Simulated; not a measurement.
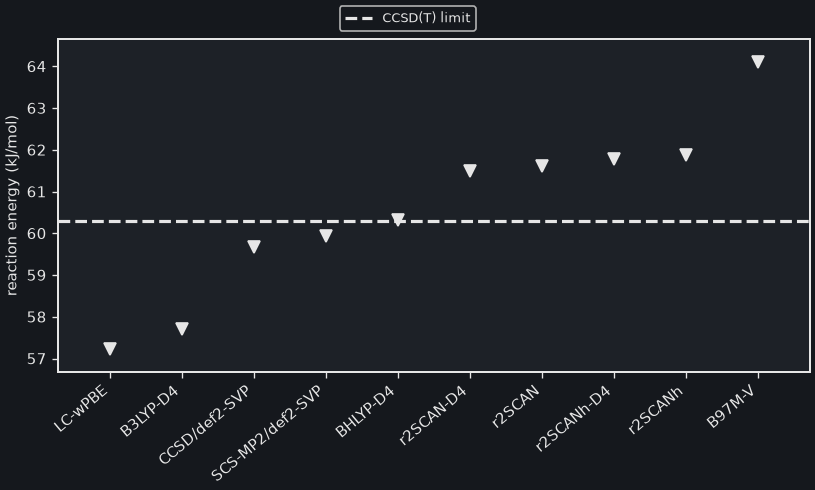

Electronic reaction energy of AlCl₂F ([F][Al]([Cl])[Cl]) + NH₃ (N) → AlNH₂ClF ([NH2][Al]([F])[Cl]) + HCl (Cl) (SMILES in brackets) at several levels (functionals in def2-TZVPP unless a basis is named), isolated molecules at PBE0-D4 triple-zeta geometries, minima by their frequencies, no zero-point or thermal terms. The line is frozen-core CCSD(T) at the basis limit (MP2 extrapolated from triple and quadruple zeta, plus CCSD(T) less MP2 in a smaller set). No dispersion term is added to LC-wPBE, r2SCAN and r2SCANh. The distance of CCSD/def2-SVP and SCS-MP2/def2-SVP to the limit includes basis error.

Question: What do zero-point energy and temperature add?

Answer: Zero-point change −8.9 kJ/mol; at 298.15 K and 1 bar the CCSD(T) limit plus thermal terms gives an enthalpy of reaction of 51.6 and a free energy of 51.5 kJ/mol (harmonic PBE0-D4 modes, ideal gas).

Question: What range do the values span, the line included?

Answer: From 57.2 kJ/mol (LC-wPBE) to 64.1 kJ/mol (B97M-V).
